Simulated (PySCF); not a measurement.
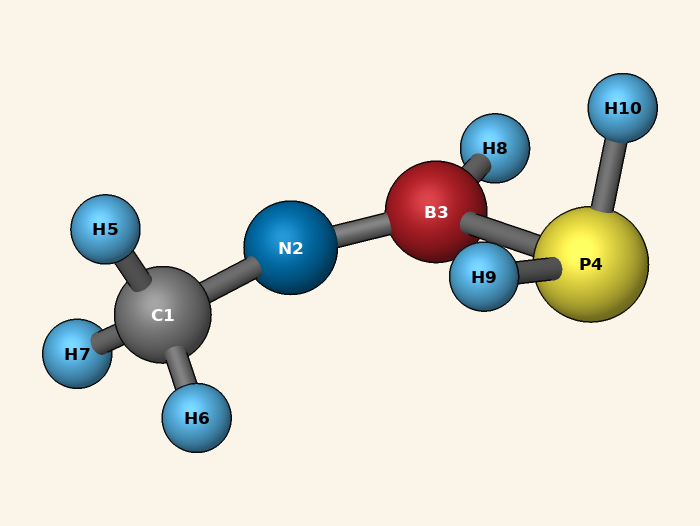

The questions are on Mulliken spin populations. State: neutral, doublet. Computed geometry: GFN2-xTB optimisation. No frequency run is at hand to confirm it as a minimum. Method: UKS B3LYP, pcH-1 on B C H N P, non-relativistic (PySCF 2.14.0).

List the Mulliken spin populations.

| atom | value (e) |
| --- | --- |
| C1 | −0.05 |
| N2 | 0.70 |
| B3 | −0.13 |
| P4 | 0.31 |
| H5 | 0.00 |
| H6 | 0.05 |
| H7 | 0.04 |
| H8 | 0.10 |
| H9 | −0.01 |
| H10 | −0.01 |

Mulliken values depend strongly on the basis set. The geometry is semi-empirical. Around B, P such bond lengths and angles can be off by a tenth of an ångström or more and by several degrees, and values that hang on the shape move with them.

Timing: the PySCF run behind this (10 atoms in its input) took 22 s of wall time on one thread of Arm Neoverse V2, with a peak memory of 0.58 GiB. The host was shared, so the time is rough.
